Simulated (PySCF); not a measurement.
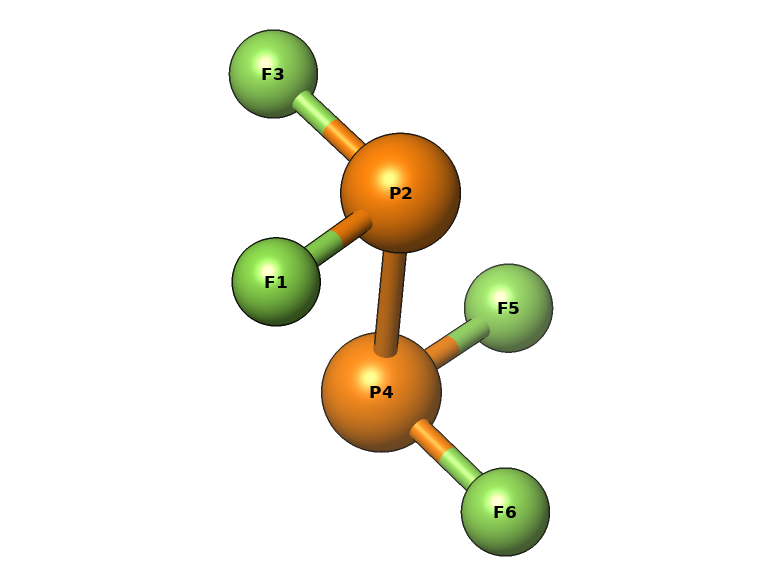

The geometry was computed by an optimisation with PBE0-D3(BJ)/def2-SVP. No frequency run is at hand to confirm it as a minimum. Level of theory: B3LYP/6-31G* indirect spin-spin coupling, non-relativistic, gas phase (PySCF 2.14.0). Isotopes: 19F, 31P.

Give the spin–spin coupling constants of these pairs, with the number of bonds between them: P2/F3, P4/F6, F1/P4, F1/F3, P2/F5, P2/F6, F3/P4, F5/F6, F1/F5, F1/F6, F3/F6, F3/F5.

```tsv
pair	bonds apart	J (Hz)
P2, F3	1	−885.3
P4, F6	1	−885.6
F1, P4	2	75.6
F1, F3	2	379.5
P2, F5	2	72.6
P2, F6	2	73.9
F3, P4	2	75.3
F5, F6	2	376.2
F1, F5	3	62.8
F1, F6	3	−24.2
F3, F6	3	62.8
F3, F5	3	−23.7
```

Density functionals are unreliable for couplings to fluorine, so those rows may be far off.

Run time: the B3LYP/6-31G* indirect spin-spin coupling run behind this (6 atoms in its input) took 10 s of wall time on one thread of Arm Neoverse V1, with a peak memory of 0.53 GiB. The host was shared with other jobs, which can slow a run.
